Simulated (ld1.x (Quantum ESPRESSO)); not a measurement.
# Pseudopotential generation for samarium: PAW, LDA (PW92)

Aim: build the potential from the settings below, then test how well it stands in for the atom: other configurations, scattering, ghost states and the plane-wave cutoff that it needs.

Method: ld1.x (Quantum ESPRESSO) 7.5, LDA (PW92), scalar-relativistic.

**1. Starting point**

The settings as typed:

| Quantity | Value |
| --- | --- |
| element | samarium (Sm, Z = 62) |
| type | PAW |
| frozen core | [Kr] 4d10 |
| valence charge | 16 |
| reference configuration | 4f6 5s2 5p6 5d0 6s2 6p0 |
| partial waves | 5s (bound): rcut 2.30, rcutus 2.75 bohr; 6s (bound): rcut 2.30, rcutus 2.75 bohr; 5p (bound): rcut 2.55, rcutus 2.80 bohr; 6p (bound, empty): rcut 2.55, rcutus 2.80 bohr; 5d (bound, empty): rcut 2.15, rcutus 2.85 bohr; 5d channel at 3.95 Ry: rcut 2.15, rcutus 2.85 bohr; 4f (bound): rcut 1.50, rcutus 1.70 bohr; 4f channel at 1.5 Ry: rcut 1.50, rcutus 1.70 bohr |
| local potential | all-electron potential smoothed inside 2.65 bohr (lloc = -1) |
| core correction | Bessel-smoothed model core inside 1.50 bohr |
| augmentation charge | BESSEL, radius 1.60 bohr |

The nodes and maxima of the atom's own shells, from an earlier all-electron run, set the scale for the radii.

All-electron outer shells of the reference configuration (LDA (PW92), scalar-relativistic, ld1.x):

```
shell  level (eV)  outermost node (bohr)  outermost maximum (bohr)
   4p     -246.92                   0.30                      0.56
   4d     -128.67                   0.28                      0.59
   5s      -43.39                   0.69                      1.27
   5p      -23.32                   0.74                      1.43
   6s       -3.72                   1.70                      3.62
   4f       -2.67                      –                      0.61
   5d       -1.83                   0.84                      2.19
   6p       -1.25                   2.06                      4.94
```

**2. Generating the potential**

Sm.in reads:

```
 &input
   title='Sm', zed=62., rel=1, dft='PW', iswitch=3,
   config='[Xe] 4f6 5d0 6s2 6p0',
   nld=4, rlderiv=3.10, eminld=-5.0, emaxld=5.0, deld=0.02
 /
 &inputp
   pseudotype=3, lpaw=.true., tm=.true., lloc=-1, rcloc=2.65,
   nlcc=.true., new_core_ps=.true., rcore=1.50,
   which_augfun='BESSEL', rmatch_augfun=1.60,
   file_pseudopw='Sm.UPF', file_wfcaegen='ae.wfc', file_wfcncgen='nc.wfc', file_beta='beta', file_chi='chi', file_wfcusgen='us.wfc'
 /
8
5S  1  0   2.00   0.00  2.30  2.75  0.0
6S  2  0   2.00   0.00  2.30  2.75  0.0
5P  2  1   6.00   0.00  2.55  2.80  0.0
6P  3  1   0.00   0.00  2.55  2.80  0.0
5D  3  2   0.00   0.00  2.15  2.85  0.0
5D  3  2   0.00   3.95  2.15  2.85  0.0
4F  4  3   6.00   0.00  1.50  1.70  0.0
4F  4  3   0.00   1.50  1.50  1.70  0.0
 &test
   configts(1)='4f6 5s2 5p6 5d0 6s2 6p0'
 /
```

Launch:

```
$ ld1.x < Sm.in > Sm.out
```

Output in Sm.out (without the banner and most projector matrices):

```text
     Program LD1 v.7.5
     --------------------------- All-electron run ----------------------------

     Sm
     scalar relativistic calculation

     atomic number is 62.00
     dft =PW   lsd =0 sic =0 latt =0  beta=0.20 tr2=1.0E-14
     Exchange-correlation= PW
                           (   1   4   0   0   0   0   0)
     mesh =1259 r(mesh) =  99.27220 a.u. xmin = -7.00 dx = 0.01250
     1 Ry =  13.60569312 eV, c = 137.03599908

     n l     nl                  e(Ry)          e(Ha)          e(eV)
     1 0     1S 1( 2.00)     -3427.6027     -1713.8014    -46634.9109
     2 0     2S 1( 2.00)      -560.1818      -280.0909     -7621.6614
     2 1     2P 1( 6.00)      -499.9238      -249.9619     -6801.8101
     3 0     3S 1( 2.00)      -122.6938       -61.3469     -1669.3342
     3 1     3P 1( 6.00)      -103.8567       -51.9284     -1413.0428
     4 0     4S 1( 2.00)       -24.3427       -12.1714      -331.1996
     4 1     4P 1( 6.00)       -18.1484        -9.0742      -246.9209
     3 2     3D 1(10.00)       -78.2968       -39.1484     -1065.2823
     5 0     5S 1( 2.00)        -3.1893        -1.5947       -43.3931
     5 1     5P 1( 6.00)        -1.7142        -0.8571       -23.3234
     4 2     4D 1(10.00)        -9.4573        -4.7287      -128.6736
     4 3     4F 1( 6.00)        -0.1960        -0.0980        -2.6673
     5 2     5D 1( 0.00)        -0.1347        -0.0674        -1.8328
     6 0     6S 1( 2.00)        -0.2735        -0.1368        -3.7214
     6 1     6P 1( 0.00)        -0.0922        -0.0461        -1.2550

     final scf error:  6.2E-15 reached in  29 iterations

     Etot =  -20839.994721 Ry,  -10419.997361 Ha, -283542.572859 eV

     Ekin =   22272.829290 Ry,   11136.414645 Ha,  303037.280302 eV
     Encl =  -50748.692257 Ry,  -25374.346129 Ha, -690471.133245 eV
     Eh   =    8091.892247 Ry,    4045.946123 Ha,  110095.802692 eV
     Exc  =    -456.024001 Ry,    -228.012000 Ha,   -6204.522608 eV

     normalization and overlap integrals

     s(1S/1S) =  1.000000  <r> =   0.0228  <r2> =    0.0007  r(max) =   0.0144
     s(2S/2S) =  1.000000  <r> =   0.0971  <r2> =    0.0111  r(max) =   0.0819
     s(2P/2P) =  1.000000  <r> =   0.0855  <r2> =    0.0089  r(max) =   0.0662
     s(3S/3S) =  1.000000  <r> =   0.2552  <r2> =    0.0744  r(max) =   0.2341
     s(3P/3P) =  1.000000  <r> =   0.2535  <r2> =    0.0745  r(max) =   0.2283
     s(4S/4S) =  1.000000  <r> =   0.5794  <r2> =    0.3791  r(max) =   0.5408
     s(4P/4P) =  1.000000  <r> =   0.6136  <r2> =    0.4284  r(max) =   0.5615
     s(3D/3D) =  1.000000  <r> =   0.2311  <r2> =    0.0628  r(max) =   0.1869
     s(5S/5S) =  1.000000  <r> =   1.4085  <r2> =    2.2350  r(max) =   1.2654
     s(5P/5P) =  1.000000  <r> =   1.6629  <r2> =    3.1514  r(max) =   1.4339
     s(4D/4D) =  1.000000  <r> =   0.6710  <r2> =    0.5229  r(max) =   0.5903
     s(4F/4F) =  1.000001  <r> =   1.0180  <r2> =    1.4665  r(max) =   0.6129
     s(5D/5D) =  1.000000  <r> =   3.2915  <r2> =   13.5869  r(max) =   2.1932
     s(6S/6S) =  1.000000  <r> =   4.2610  <r2> =   20.6451  r(max) =   3.6160
     s(6P/6P) =  1.000000  <r> =   5.9583  <r2> =   40.7716  r(max) =   4.9425

     ------------------------ End of All-electron run ------------------------

     --------------------- Generating PAW atomic setup --------------------

      Generating local potential from pseudized AE potential:
      Matching radius rcloc =   2.6500

      Local pseudo, rcloc= 2.646 Estimated cut-off energy=     3.54 Ry

      Computing core charge for nlcc:

       r > 1.51 : true rho core
      Core charge pseudized with two Bessel functions
      Integrated core pseudo-charge :   4.20
      Wfc-us  5S rcutus= 2.781  Estimated cut-off energy=     7.49 Ry
      Wfc-us  6S rcutus= 2.781  Estimated cut-off energy=    15.28 Ry
      Wfc-us  5P rcutus= 2.781  Estimated cut-off energy=    11.13 Ry
      Wfc-us  6P rcutus= 2.781  Estimated cut-off energy=    20.76 Ry
      Wfc-us  5D rcutus= 2.852  Estimated cut-off energy=    13.90 Ry
      Wfc-us  5D rcutus= 2.852  Estimated cut-off energy=    14.54 Ry
      Wfc-us  4F rcutus= 1.687  Estimated cut-off energy=    55.94 Ry
      Wfc-us  4F rcutus= 1.687  Estimated cut-off energy=    95.93 Ry

     Required augmentation: BESSEL   radius:    1.600000
     Suggested rho cutoff for augmentation:  60.05 Ry

     Estimated PAW energy = -589.389275 Ryd

     The PAW screened D coefficients
    -0.27361     1.57819     0.00000     0.00000     0.00000     0.00000
     0.00000     0.00000
     1.57819     1.13883     0.00000     0.00000     0.00000     0.00000
     0.00000     0.00000
     0.00000     0.00000    -0.72679     0.17973     0.00000     0.00000
     0.00000     0.00000
     0.00000     0.00000     0.17973    -0.02501     0.00000     0.00000
     0.00000     0.00000
     0.00000     0.00000     0.00000     0.00000    -0.08565     0.00665
     0.00000     0.00000
     0.00000     0.00000     0.00000     0.00000     0.00665     0.49400
     0.00000     0.00000
     0.00000     0.00000     0.00000     0.00000     0.00000     0.00000
    -2.19643    -2.85738
     0.00000     0.00000     0.00000     0.00000     0.00000     0.00000
    -2.85738   -10.64895

     The PAW descreened D coefficients (US)
     1.48048    -0.94836     0.00000     0.00000     0.00000     0.00000
     0.00000     0.00000
    -0.94836    -1.36807     0.00000     0.00000     0.00000     0.00000
     0.00000     0.00000
     0.00000     0.00000     1.59596    -1.05191     0.00000     0.00000
     0.00000     0.00000
     0.00000     0.00000    -1.05191    -1.13126     0.00000     0.00000
     0.00000     0.00000
     0.00000     0.00000     0.00000     0.00000     0.30903     1.19940
     0.00000     0.00000
     0.00000     0.00000     0.00000     0.00000     1.19940     1.41190
     0.00000     0.00000
     0.00000     0.00000     0.00000     0.00000     0.00000     0.00000
     1.60532    -2.06547
     0.00000     0.00000     0.00000     0.00000     0.00000     0.00000
    -2.06547   -12.10246

     ------------------- End of pseudopotential generation -------------------

     [... the all-electron block is printed once more ...]


     Computing logarithmic derivative in   3.09298
     Computing logarithmic derivative in   3.09298
     Computing the partial wave expansion
     R is outside the sphere for l=    0 j= 0.00
     R is outside the sphere for l=    0 j= 0.00
     R is outside the sphere for l=    1 j= 0.00
     R is outside the sphere for l=    1 j= 0.00
     R is outside the sphere for l=    2 j= 0.00
     R is outside the sphere for l=    2 j= 0.00
     R is outside the sphere for l=    3 j= 0.00
     R is outside the sphere for l=    3 j= 0.00

     ---------------------- Testing the pseudopotential ----------------------

     Sm
     scalar relativistic calculation

     atomic number is 62.00   valence charge is 16.00
     dft = SLA  PW   NOGX NOGC   lsd =0 sic =0 latt =0  beta=0.20 tr2=1.0E-14
     mesh =1259 r(mesh) =  99.27220 xmin = -7.00 dx = 0.01250

     n l     nl             e AE (Ry)        e PS (Ry)    De AE-PS (Ry)
     4 3     4F   1( 6.00)       -0.19604       -0.19608        0.00004
     1 0     5S   1( 2.00)       -3.18934       -3.18937        0.00003
     2 1     5P   1( 6.00)       -1.71424       -1.71427        0.00003
     3 2     5D   1( 0.00)       -0.13471       -0.13473        0.00002
     2 0     6S   1( 2.00)       -0.27352       -0.27354        0.00002
     3 1     6P   1( 0.00)       -0.09224       -0.09226        0.00002

     eps = 2.8E-15  iter = 10

     Etot =  -20839.994721 Ry,  -10419.997361 Ha, -283542.572859 eV
     Etotps =  -589.389232 Ry,    -294.694616 Ha,   -8019.049018 eV

     Ekin =     317.245003 Ry,     158.622501 Ha,    4316.338152 eV
     Encl =    -599.632090 Ry,    -299.816045 Ha,   -8158.410203 eV
     Ehrt =     149.021788 Ry,      74.510894 Ha,    2027.544712 eV
     Ecxc =    -456.023932 Ry,    -228.011966 Ha,   -6204.521679 eV
     (Ecc =      -5.809162 Ry,      -2.904581 Ha,     -79.037670 eV)

     ---------------------- End of pseudopotential test ----------------------
```

It took 3.1 s on 1 thread of Neoverse-V2, shared host. This counts the later configuration tests of the new file too.

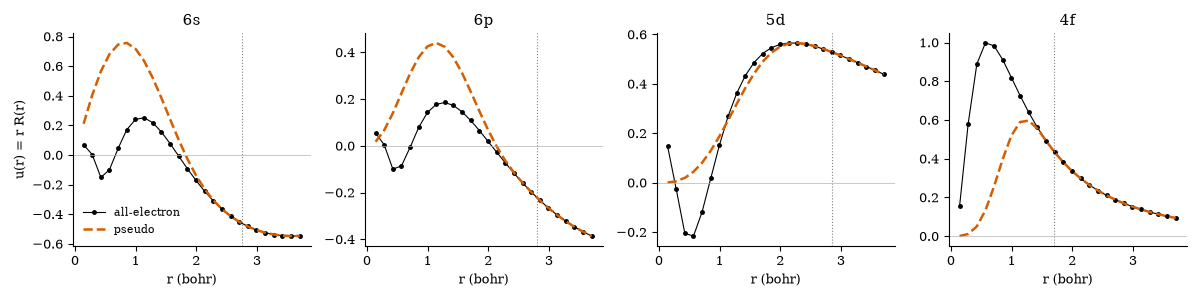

Bound waves of the atom and their pseudo partners (6s, 6p, 5d, 4f), with the matching radii dotted. The curves join 26 sampled radii, too few to resolve the innermost nodes.

[end of part 1 of 2]
